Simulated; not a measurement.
# AlHClF$_{3}$: molecular dynamics (part 1 of 5)

- system: AlHClF$_{3}$
- method: RKS PBE0-D4/def2-mTZVP

It belongs to a series of runs on one base structure; here: dynamics from the highest image of the converged band. Figures and captions count atoms from 1; the log counts them from 0 in places.

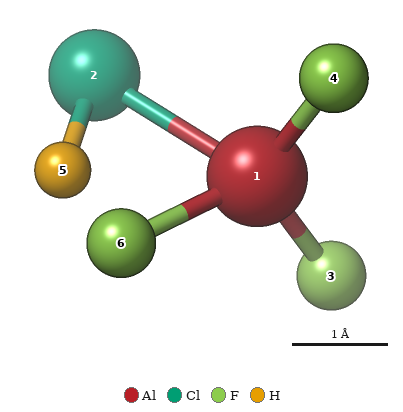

**Figure 1.** The input geometry (ball-and-stick view, seen at a tilt; atoms are numbered from 1 in the order of the input). Sticks mark near contacts. Bond lengths as drawn: Al–Cl 2.30 Å, Al–F 1.64 to 1.77 Å and Cl–H 1.50 Å.

## The input
```yaml
crystal:
  periodic: [false, false, false]
  atoms:
    - { symbol: Al, position_ang: [-0.396601, 0.393983, -0.239591] }
    - { symbol: Cl, position_ang: [-0.077802, -1.612737, 0.838786] }
    - { symbol: F, position_ang: [-0.897425, 0.165482, -1.779569] }
    - { symbol: F, position_ang: [-1.104114, 1.490714, 0.745925] }
    - { symbol: H, position_ang: [1.113876, -0.775839, 0.499077] }
    - { symbol: F, position_ang: [1.361965, 0.338397, -0.064629] }
basis:
  gaussian: { orbitals: def2-mTZVP }
hamiltonian:
  xc: pbe0
  dispersion: d4
md:
  timestep: 0.5
  n_steps: 200
  ensemble: nve
  temperature: 300.0
  initial_velocities: maxwell_boltzmann
  seed: 6593
```

Launched with:
```bash
dft run input.yaml --threads 2 --pin off --max-ram 3072MiB --backend cpu --events-out ev --progress --plain --runs-dir out
```

## Output
```
Engine: dft, x86_64-unknown-linux-gnu
Functional definition: PBE0
  parameter a = 0.25
  parameter kappa = 0.804
  parameter beta = 0.06672455060314922
  exchange = (1 - a)*pbe_x(kappa = kappa, mu = beta*pi^2/3) + a*exact_x
  correlation = pbe_c(beta = beta)
948 factors; integrals over basis functions are off by at most 4.2e-4 eV
mean field evaluation 1: about -27276.5032 eV, gradient 6.0e1 eV
mean field evaluation 2: about -27268.7217 eV, gradient 9.8e1 eV
mean field evaluation 4: about -27281.4324 eV, gradient 1.5e0 eV
mean field evaluation 8: about -27281.4773 eV, gradient 4.8e-2 eV
mean field -27281.47729465 eV, -1002.5757985290 hartree, gradient 4.9e-5 eV, S^2 0.000000; 0 other end points of the search recorded, 0 dependent functions left out
the calculation of the forces begins
reference -27281.47732531 eV, -1002.5757996558 hartree; 29, 29 occupied and 75, 75 virtual orbitals, 948 factors
md step     0: t =     0.00 fs  T =   300.0 K  F+E_penalty+E_count = -27281.57572156 eV  E_kin = 0.155112 eV  conserved = -27281.42060956 eV  (25 SCF iters)
these checks for a lower state are left out or cut short: starts, cluster_reference, orbital_swaps, neighbouring_geometries, increment
948 factors; integrals over basis functions are off by at most 4.1e-4 eV
mean field evaluation 16: about -27281.4338 eV, gradient 6.4e-1 eV
mean field -27281.47580374 eV, -1002.5757437388 hartree, gradient 1.0e-5 eV, S^2 0.000000; 0 other end points of the search recorded, 0 dependent functions left out
the calculation of the forces begins
reference -27281.47583439 eV, -1002.5757448654 hartree; 29, 29 occupied and 75, 75 virtual orbitals, 948 factors
md step     1: t =     0.50 fs  T =   297.2 K  F+E_penalty+E_count = -27281.57425850 eV  E_kin = 0.153650 eV  conserved = -27281.42060876 eV  (24 SCF iters)
[... from here on the SCF iterations and repeated set-up lines of each step are left out, up to the last step ...]
md step     2: t =     1.00 fs  T =   288.7 K  F+E_penalty+E_count = -27281.56988285 eV  E_kin = 0.149285 eV  conserved = -27281.42059753 eV  (24 SCF iters)
md step     3: t =     1.50 fs  T =   275.1 K  F+E_penalty+E_count = -27281.56279344 eV  E_kin = 0.142217 eV  conserved = -27281.42057645 eV  (24 SCF iters)
md step     4: t =     2.00 fs  T =   256.8 K  F+E_penalty+E_count = -27281.55334450 eV  E_kin = 0.132797 eV  conserved = -27281.42054707 eV  (25 SCF iters)
md step     5: t =     2.50 fs  T =   235.0 K  F+E_penalty+E_count = -27281.54202154 eV  E_kin = 0.121510 eV  conserved = -27281.42051148 eV  (24 SCF iters)
md step     6: t =     3.00 fs  T =   210.7 K  F+E_penalty+E_count = -27281.52940872 eV  E_kin = 0.108937 eV  conserved = -27281.42047212 eV  (23 SCF iters)
md step     7: t =     3.50 fs  T =   185.1 K  F+E_penalty+E_count = -27281.51615006 eV  E_kin = 0.095719 eV  conserved = -27281.42043145 eV  (23 SCF iters)
md step     8: t =     4.00 fs  T =   159.6 K  F+E_penalty+E_count = -27281.50290820 eV  E_kin = 0.082516 eV  conserved = -27281.42039210 eV  (23 SCF iters)
md step     9: t =     4.50 fs  T =   135.3 K  F+E_penalty+E_count = -27281.49032269 eV  E_kin = 0.069966 eV  conserved = -27281.42035646 eV  (23 SCF iters)
md step    10: t =     5.00 fs  T =   113.4 K  F+E_penalty+E_count = -27281.47897147 eV  E_kin = 0.058645 eV  conserved = -27281.42032663 eV  (23 SCF iters)
md step    11: t =     5.50 fs  T =    94.8 K  F+E_penalty+E_count = -27281.46933744 eV  E_kin = 0.049033 eV  conserved = -27281.42030416 eV  (23 SCF iters)
md step    12: t =     6.00 fs  T =    80.2 K  F+E_penalty+E_count = -27281.46178263 eV  E_kin = 0.041492 eV  conserved = -27281.42029023 eV  (23 SCF iters)
md step    13: t =     6.50 fs  T =    70.1 K  F+E_penalty+E_count = -27281.45653087 eV  E_kin = 0.036246 eV  conserved = -27281.42028528 eV  (24 SCF iters)
md step    14: t =     7.00 fs  T =    64.5 K  F+E_penalty+E_count = -27281.45366059 eV  E_kin = 0.033371 eV  conserved = -27281.42028920 eV  (24 SCF iters)
md step    15: t =     7.50 fs  T =    63.5 K  F+E_penalty+E_count = -27281.45310767 eV  E_kin = 0.032806 eV  conserved = -27281.42030117 eV  (24 SCF iters)
md step    16: t =     8.00 fs  T =    66.5 K  F+E_penalty+E_count = -27281.45467850 eV  E_kin = 0.034359 eV  conserved = -27281.42031992 eV  (24 SCF iters)
md step    17: t =     8.50 fs  T =    73.0 K  F+E_penalty+E_count = -27281.45807128 eV  E_kin = 0.037728 eV  conserved = -27281.42034352 eV  (24 SCF iters)
md step    18: t =     9.00 fs  T =    82.3 K  F+E_penalty+E_count = -27281.46290503 eV  E_kin = 0.042535 eV  conserved = -27281.42037000 eV  (24 SCF iters)
md step    19: t =     9.50 fs  T =    93.5 K  F+E_penalty+E_count = -27281.46875241 eV  E_kin = 0.048355 eV  conserved = -27281.42039719 eV  (24 SCF iters)
md step    20: t =    10.00 fs  T =   105.9 K  F+E_penalty+E_count = -27281.47517450 eV  E_kin = 0.054752 eV  conserved = -27281.42042289 eV  (24 SCF iters)
md step    21: t =    10.50 fs  T =   118.6 K  F+E_penalty+E_count = -27281.48175491 eV  E_kin = 0.061310 eV  conserved = -27281.42044536 eV  (26 SCF iters)
md step    22: t =    11.00 fs  T =   130.9 K  F+E_penalty+E_count = -27281.48812894 eV  E_kin = 0.067666 eV  conserved = -27281.42046297 eV  (24 SCF iters)
md step    23: t =    11.50 fs  T =   142.2 K  F+E_penalty+E_count = -27281.49400785 eV  E_kin = 0.073533 eV  conserved = -27281.42047497 eV  (24 SCF iters)
md step    24: t =    12.00 fs  T =   152.2 K  F+E_penalty+E_count = -27281.49919357 eV  E_kin = 0.078713 eV  conserved = -27281.42048074 eV  (24 SCF iters)
md step    25: t =    12.50 fs  T =   160.7 K  F+E_penalty+E_count = -27281.50358618 eV  E_kin = 0.083106 eV  conserved = -27281.42048051 eV  (24 SCF iters)
md step    26: t =    13.00 fs  T =   167.7 K  F+E_penalty+E_count = -27281.50718154 eV  E_kin = 0.086707 eV  conserved = -27281.42047477 eV  (24 SCF iters)
md step    27: t =    13.50 fs  T =   173.3 K  F+E_penalty+E_count = -27281.51006182 eV  E_kin = 0.089597 eV  conserved = -27281.42046460 eV  (24 SCF iters)
md step    28: t =    14.00 fs  T =   177.8 K  F+E_penalty+E_count = -27281.51237901 eV  E_kin = 0.091928 eV  conserved = -27281.42045132 eV  (24 SCF iters)
md step    29: t =    14.50 fs  T =   181.6 K  F+E_penalty+E_count = -27281.51433413 eV  E_kin = 0.093898 eV  conserved = -27281.42043640 eV  (24 SCF iters)
md step    30: t =    15.00 fs  T =   185.2 K  F+E_penalty+E_count = -27281.51615366 eV  E_kin = 0.095732 eV  conserved = -27281.42042136 eV  (24 SCF iters)
md step    31: t =    15.50 fs  T =   188.9 K  F+E_penalty+E_count = -27281.51806529 eV  E_kin = 0.097658 eV  conserved = -27281.42040761 eV  (24 SCF iters)
md step    32: t =    16.00 fs  T =   193.2 K  F+E_penalty+E_count = -27281.52027487 eV  E_kin = 0.099878 eV  conserved = -27281.42039661 eV  (24 SCF iters)
md step    33: t =    16.50 fs  T =   198.4 K  F+E_penalty+E_count = -27281.52294506 eV  E_kin = 0.102556 eV  conserved = -27281.42038943 eV  (24 SCF iters)
md step    34: t =    17.00 fs  T =   204.6 K  F+E_penalty+E_count = -27281.52617793 eV  E_kin = 0.105791 eV  conserved = -27281.42038714 eV  (24 SCF iters)
md step    35: t =    17.50 fs  T =   212.0 K  F+E_penalty+E_count = -27281.53000052 eV  E_kin = 0.109610 eV  conserved = -27281.42039034 eV  (24 SCF iters)
md step    36: t =    18.00 fs  T =   220.4 K  F+E_penalty+E_count = -27281.53435543 eV  E_kin = 0.113956 eV  conserved = -27281.42039959 eV  (24 SCF iters)
md step    37: t =    18.50 fs  T =   229.5 K  F+E_penalty+E_count = -27281.53909469 eV  E_kin = 0.118680 eV  conserved = -27281.42041476 eV  (24 SCF iters)
md step    38: t =    19.00 fs  T =   238.9 K  F+E_penalty+E_count = -27281.54398046 eV  E_kin = 0.123544 eV  conserved = -27281.42043621 eV  (24 SCF iters)
md step    39: t =    19.50 fs  T =   248.0 K  F+E_penalty+E_count = -27281.54868867 eV  E_kin = 0.128225 eV  conserved = -27281.42046318 eV  (31 SCF iters)
md step    40: t =    20.00 fs  T =   255.9 K  F+E_penalty+E_count = -27281.55282299 eV  E_kin = 0.132328 eV  conserved = -27281.42049461 eV  (31 SCF iters)
md step    41: t =    20.50 fs  T =   261.9 K  F+E_penalty+E_count = -27281.55593808 eV  E_kin = 0.135410 eV  conserved = -27281.42052803 eV  (31 SCF iters)
md step    42: t =    21.00 fs  T =   265.0 K  F+E_penalty+E_count = -27281.55758027 eV  E_kin = 0.137021 eV  conserved = -27281.42055940 eV  (26 SCF iters)
md step    43: t =    21.50 fs  T =   264.5 K  F+E_penalty+E_count = -27281.55735140 eV  E_kin = 0.136768 eV  conserved = -27281.42058325 eV  (31 SCF iters)
md step    44: t =    22.00 fs  T =   260.0 K  F+E_penalty+E_count = -27281.55499916 eV  E_kin = 0.134407 eV  conserved = -27281.42059173 eV  (31 SCF iters)
md step    45: t =    22.50 fs  T =   251.4 K  F+E_penalty+E_count = -27281.55053450 eV  E_kin = 0.129958 eV  conserved = -27281.42057609 eV  (31 SCF iters)
md step    46: t =    23.00 fs  T =   239.5 K  F+E_penalty+E_count = -27281.54435717 eV  E_kin = 0.123828 eV  conserved = -27281.42052935 eV  (31 SCF iters)
md step    47: t =    23.50 fs  T =   226.1 K  F+E_penalty+E_count = -27281.53734726 eV  E_kin = 0.116897 eV  conserved = -27281.42045069 eV  (32 SCF iters)
md step    48: t =    24.00 fs  T =   213.7 K  F+E_penalty+E_count = -27281.53085834 eV  E_kin = 0.110508 eV  conserved = -27281.42035000 eV  (31 SCF iters)
md step    49: t =    24.50 fs  T =   205.6 K  F+E_penalty+E_count = -27281.52654733 eV  E_kin = 0.106298 eV  conserved = -27281.42024942 eV  (24 SCF iters)
md step    50: t =    25.00 fs  T =   204.7 K  F+E_penalty+E_count = -27281.52602438 eV  E_kin = 0.105845 eV  conserved = -27281.42017896 eV  (23 SCF iters)
md step    51: t =    25.50 fs  T =   213.2 K  F+E_penalty+E_count = -27281.53039753 eV  E_kin = 0.110233 eV  conserved = -27281.42016470 eV  (23 SCF iters)
md step    52: t =    26.00 fs  T =   231.4 K  F+E_penalty+E_count = -27281.53988352 eV  E_kin = 0.119667 eV  conserved = -27281.42021635 eV  (23 SCF iters)
md step    53: t =    26.50 fs  T =   257.9 K  F+E_penalty+E_count = -27281.55366823 eV  E_kin = 0.133347 eV  conserved = -27281.42032138 eV  (23 SCF iters)
md step    54: t =    27.00 fs  T =   289.4 K  F+E_penalty+E_count = -27281.57010045 eV  E_kin = 0.149650 eV  conserved = -27281.42045041 eV  (23 SCF iters)
md step    55: t =    27.50 fs  T =   322.2 K  F+E_penalty+E_count = -27281.58713990 eV  E_kin = 0.166570 eV  conserved = -27281.42057001 eV  (25 SCF iters)
md step    56: t =    28.00 fs  T =   352.4 K  F+E_penalty+E_count = -27281.60287063 eV  E_kin = 0.182215 eV  conserved = -27281.42065535 eV  (31 SCF iters)
md step    57: t =    28.50 fs  T =   377.5 K  F+E_penalty+E_count = -27281.61589505 eV  E_kin = 0.195200 eV  conserved = -27281.42069512 eV  (31 SCF iters)
md step    58: t =    29.00 fs  T =   396.2 K  F+E_penalty+E_count = -27281.62552259 eV  E_kin = 0.204832 eV  conserved = -27281.42069038 eV  (31 SCF iters)
md step    59: t =    29.50 fs  T =   408.3 K  F+E_penalty+E_count = -27281.63176654 eV  E_kin = 0.211116 eV  conserved = -27281.42065013 eV  (31 SCF iters)
md step    60: t =    30.00 fs  T =   415.1 K  F+E_penalty+E_count = -27281.63521782 eV  E_kin = 0.214632 eV  conserved = -27281.42058550 eV  (31 SCF iters)
md step    61: t =    30.50 fs  T =   418.5 K  F+E_penalty+E_count = -27281.63687148 eV  E_kin = 0.216364 eV  conserved = -27281.42050748 eV  (26 SCF iters)
md step    62: t =    31.00 fs  T =   420.7 K  F+E_penalty+E_count = -27281.63795113 eV  E_kin = 0.217525 eV  conserved = -27281.42042565 eV  (24 SCF iters)
md step    63: t =    31.50 fs  T =   424.3 K  F+E_penalty+E_count = -27281.63975025 eV  E_kin = 0.219402 eV  conserved = -27281.42034867 eV  (24 SCF iters)
md step    64: t =    32.00 fs  T =   431.7 K  F+E_penalty+E_count = -27281.64348674 eV  E_kin = 0.223201 eV  conserved = -27281.42028559 eV  (24 SCF iters)
md step    65: t =    32.50 fs  T =   444.7 K  F+E_penalty+E_count = -27281.65015441 eV  E_kin = 0.229907 eV  conserved = -27281.42024706 eV  (24 SCF iters)
md step    66: t =    33.00 fs  T =   464.4 K  F+E_penalty+E_count = -27281.66035376 eV  E_kin = 0.240107 eV  conserved = -27281.42024647 eV  (31 SCF iters)
md step    67: t =    33.50 fs  T =   490.8 K  F+E_penalty+E_count = -27281.67408856 eV  E_kin = 0.253789 eV  conserved = -27281.42030004 eV  (31 SCF iters)
md step    68: t =    34.00 fs  T =   522.4 K  F+E_penalty+E_count = -27281.69053515 eV  E_kin = 0.270111 eV  conserved = -27281.42042386 eV  (31 SCF iters)
md step    69: t =    34.50 fs  T =   555.5 K  F+E_penalty+E_count = -27281.70783658 eV  E_kin = 0.287212 eV  conserved = -27281.42062474 eV  (31 SCF iters)
md step    70: t =    35.00 fs  T =   584.4 K  F+E_penalty+E_count = -27281.72305932 eV  E_kin = 0.302175 eV  conserved = -27281.42088447 eV  (31 SCF iters)
md step    71: t =    35.50 fs  T =   602.3 K  F+E_penalty+E_count = -27281.73255402 eV  E_kin = 0.311416 eV  conserved = -27281.42113840 eV  (31 SCF iters, 3 dispersion substeps)
md step    72: t =    36.00 fs  T =   602.9 K  F+E_penalty+E_count = -27281.73301089 eV  E_kin = 0.311745 eV  conserved = -27281.42126603 eV  (31 SCF iters, 3 dispersion substeps)
md step    73: t =    36.50 fs  T =   584.4 K  F+E_penalty+E_count = -27281.72327318 eV  E_kin = 0.302142 eV  conserved = -27281.42113130 eV  (32 SCF iters, 3 dispersion substeps)
md step    74: t =    37.00 fs  T =   552.3 K  F+E_penalty+E_count = -27281.70623242 eV  E_kin = 0.285538 eV  conserved = -27281.42069400 eV  (32 SCF iters, 3 dispersion substeps)
md step    75: t =    37.50 fs  T =   520.3 K  F+E_penalty+E_count = -27281.68914291 eV  E_kin = 0.269009 eV  conserved = -27281.42013394 eV  (31 SCF iters, 3 dispersion substeps)
md step    76: t =    38.00 fs  T =   504.6 K  F+E_penalty+E_count = -27281.68072350 eV  E_kin = 0.260913 eV  conserved = -27281.41981065 eV  (32 SCF iters, 3 dispersion substeps)
md step    77: t =    38.50 fs  T =   514.2 K  F+E_penalty+E_count = -27281.68585230 eV  E_kin = 0.265869 eV  conserved = -27281.41998286 eV  (24 SCF iters, 3 dispersion substeps)
md step    78: t =    39.00 fs  T =   544.1 K  F+E_penalty+E_count = -27281.70188708 eV  E_kin = 0.281337 eV  conserved = -27281.42054984 eV  (31 SCF iters, 3 dispersion substeps)
md step    79: t =    39.50 fs  T =   578.3 K  F+E_penalty+E_count = -27281.72016457 eV  E_kin = 0.299024 eV  conserved = -27281.42114104 eV  (27 SCF iters, 3 dispersion substeps)
md step    80: t =    40.00 fs  T =   599.6 K  F+E_penalty+E_count = -27281.73143336 eV  E_kin = 0.309993 eV  conserved = -27281.42144041 eV  (32 SCF iters, 3 dispersion substeps)
md step    81: t =    40.50 fs  T =   598.2 K  F+E_penalty+E_count = -27281.73066716 eV  E_kin = 0.309292 eV  conserved = -27281.42137476 eV  (31 SCF iters, 3 dispersion substeps)
md step    82: t =    41.00 fs  T =   575.1 K  F+E_penalty+E_count = -27281.71841519 eV  E_kin = 0.297358 eV  conserved = -27281.42105746 eV  (31 SCF iters, 3 dispersion substeps)
md step    83: t =    41.50 fs  T =   538.9 K  F+E_penalty+E_count = -27281.69927864 eV  E_kin = 0.278628 eV  conserved = -27281.42065082 eV  (31 SCF iters, 3 dispersion substeps)
md step    84: t =    42.00 fs  T =   501.3 K  F+E_penalty+E_count = -27281.67947012 eV  E_kin = 0.259190 eV  conserved = -27281.42028012 eV  (31 SCF iters, 3 dispersion substeps)
md step    85: t =    42.50 fs  T =   473.4 K  F+E_penalty+E_count = -27281.66478924 eV  E_kin = 0.244768 eV  conserved = -27281.42002131 eV  (23 SCF iters, 3 dispersion substeps)
md step    86: t =    43.00 fs  T =   463.1 K  F+E_penalty+E_count = -27281.65933234 eV  E_kin = 0.239416 eV  conserved = -27281.41991641 eV  (24 SCF iters, 3 dispersion substeps)
md step    87: t =    43.50 fs  T =   473.4 K  F+E_penalty+E_count = -27281.66475171 eV  E_kin = 0.244760 eV  conserved = -27281.41999186 eV  (24 SCF iters, 3 dispersion substeps)
md step    88: t =    44.00 fs  T =   502.0 K  F+E_penalty+E_count = -27281.67982499 eV  E_kin = 0.259563 eV  conserved = -27281.42026158 eV  (31 SCF iters, 3 dispersion substeps)
md step    89: t =    44.50 fs  T =   540.8 K  F+E_penalty+E_count = -27281.70031106 eV  E_kin = 0.279604 eV  conserved = -27281.42070739 eV  (31 SCF iters, 3 dispersion substeps)
md step    90: t =    45.00 fs  T =   576.7 K  F+E_penalty+E_count = -27281.71939508 eV  E_kin = 0.298159 eV  conserved = -27281.42123642 eV  (31 SCF iters, 3 dispersion substeps)
md step    91: t =    45.50 fs  T =   595.1 K  F+E_penalty+E_count = -27281.72932497 eV  E_kin = 0.307683 eV  conserved = -27281.42164167 eV  (31 SCF iters, 3 dispersion substeps)
md step    92: t =    46.00 fs  T =   586.2 K  F+E_penalty+E_count = -27281.72471376 eV  E_kin = 0.303081 eV  conserved = -27281.42163309 eV  (31 SCF iters, 3 dispersion substeps)
md step    93: t =    46.50 fs  T =   552.7 K  F+E_penalty+E_count = -27281.70678944 eV  E_kin = 0.285752 eV  conserved = -27281.42103785 eV  (31 SCF iters, 3 dispersion substeps)
md step    94: t =    47.00 fs  T =   513.3 K  F+E_penalty+E_count = -27281.68549911 eV  E_kin = 0.265398 eV  conserved = -27281.42010161 eV  (31 SCF iters, 3 dispersion substeps)
md step    95: t =    47.50 fs  T =   494.8 K  F+E_penalty+E_count = -27281.67534157 eV  E_kin = 0.255840 eV  conserved = -27281.41950207 eV  (25 SCF iters, 3 dispersion substeps)
md step    96: t =    48.00 fs  T =   513.6 K  F+E_penalty+E_count = -27281.68532449 eV  E_kin = 0.265555 eV  conserved = -27281.41976989 eV  (23 SCF iters, 3 dispersion substeps)
md step    97: t =    48.50 fs  T =   562.2 K  F+E_penalty+E_count = -27281.71140127 eV  E_kin = 0.290704 eV  conserved = -27281.42069722 eV  (31 SCF iters, 3 dispersion substeps)
md step    98: t =    49.00 fs  T =   614.8 K  F+E_penalty+E_count = -27281.73945741 eV  E_kin = 0.317889 eV  conserved = -27281.42156867 eV  (26 SCF iters, 3 dispersion substeps)
md step    99: t =    49.50 fs  T =   645.7 K  F+E_penalty+E_count = -27281.75571226 eV  E_kin = 0.333835 eV  conserved = -27281.42187677 eV  (31 SCF iters, 3 dispersion substeps)
md step   100: t =    50.00 fs  T =   643.9 K  F+E_penalty+E_count = -27281.75456042 eV  E_kin = 0.332945 eV  conserved = -27281.42161525 eV  (31 SCF iters, 3 dispersion substeps)
md step   101: t =    50.50 fs  T =   615.3 K  F+E_penalty+E_count = -27281.73921080 eV  E_kin = 0.318151 eV  conserved = -27281.42106021 eV  (31 SCF iters, 3 dispersion substeps)
md step   102: t =    51.00 fs  T =   575.0 K  F+E_penalty+E_count = -27281.71780392 eV  E_kin = 0.297313 eV  conserved = -27281.42049053 eV  (31 SCF iters, 3 dispersion substeps)
md step   103: t =    51.50 fs  T =   539.6 K  F+E_penalty+E_count = -27281.69909225 eV  E_kin = 0.279014 eV  conserved = -27281.42007839 eV  (23 SCF iters, 3 dispersion substeps)
md step   104: t =    52.00 fs  T =   521.5 K  F+E_penalty+E_count = -27281.68955847 eV  E_kin = 0.269654 eV  conserved = -27281.41990426 eV  (23 SCF iters, 3 dispersion substeps)
md step   105: t =    52.50 fs  T =   526.0 K  F+E_penalty+E_count = -27281.69196553 eV  E_kin = 0.271967 eV  conserved = -27281.41999870 eV  (23 SCF iters, 3 dispersion substeps)
md step   106: t =    53.00 fs  T =   550.1 K  F+E_penalty+E_count = -27281.70479941 eV  E_kin = 0.284438 eV  conserved = -27281.42036137 eV  (24 SCF iters, 3 dispersion substeps)
md step   107: t =    53.50 fs  T =   582.9 K  F+E_penalty+E_count = -27281.72234757 eV  E_kin = 0.301407 eV  conserved = -27281.42094066 eV  (31 SCF iters, 3 dispersion substeps)
md step   108: t =    54.00 fs  T =   607.6 K  F+E_penalty+E_count = -27281.73571290 eV  E_kin = 0.314131 eV  conserved = -27281.42158189 eV  (31 SCF iters, 3 dispersion substeps)
md step   109: t =    54.50 fs  T =   606.3 K  F+E_penalty+E_count = -27281.73548319 eV  E_kin = 0.313498 eV  conserved = -27281.42198514 eV  (32 SCF iters, 3 dispersion substeps)
md step   110: t =    55.00 fs  T =   569.9 K  F+E_penalty+E_count = -27281.71644845 eV  E_kin = 0.294657 eV  conserved = -27281.42179147 eV  (32 SCF iters, 3 dispersion substeps)
```

The PBE0-D4/def2-mTZVP dynamics run behind this (6 atoms in its input) took 6.3 min of wall time on 2 threads of Intel Xeon Platinum 8488C (Sapphire Rapids), with a peak memory of 0.25 GiB. The host was shared with other jobs. The program was a development build.
